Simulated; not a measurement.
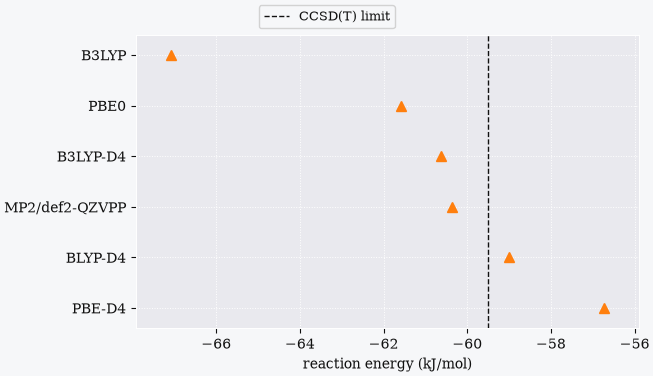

Electronic reaction energy of C₂H₉BSSi (BC(C)[SiH2]S) + AlH₃S ([AlH2][SH]) → CH₅AlS ([CH3][AlH][SH]) + CH₇BSSi (BC[SiH2]S) (SMILES in brackets) at several levels (functionals in def2-TZVPP unless a basis is named), isolated molecules at PBE0-D4 triple-zeta geometries, minima by their frequencies, no zero-point or thermal terms. The line is frozen-core CCSD(T) at the basis limit (MP2 extrapolated from triple and quadruple zeta, plus CCSD(T) less MP2 in a smaller set). No dispersion term is added to B3LYP and PBE0. The distance of MP2/def2-QZVPP to the limit includes basis error.

Q: Which level comes closest to the line (CCSD(T) limit), and which misses most?

A: Closest BLYP-D4 (−59.0 kJ/mol), against −59.5 kJ/mol; farthest B3LYP (−67.1 kJ/mol).

Q: Give the values.

A:
| level | kJ/mol | less CCSD(T) limit |
| --- | --- | --- |
| B3LYP | −67.1 | −7.6 |
| PBE0 | −61.6 | −2.1 |
| B3LYP-D4 | −60.6 | −1.1 |
| MP2/def2-QZVPP | −60.4 | −0.9 |
| BLYP-D4 | −59.0 | 0.5 |
| PBE-D4 | −56.7 | 2.8 |
| CCSD(T) limit | −59.5 | 0.0 |

Caveats: one conformer of each flexible molecule.
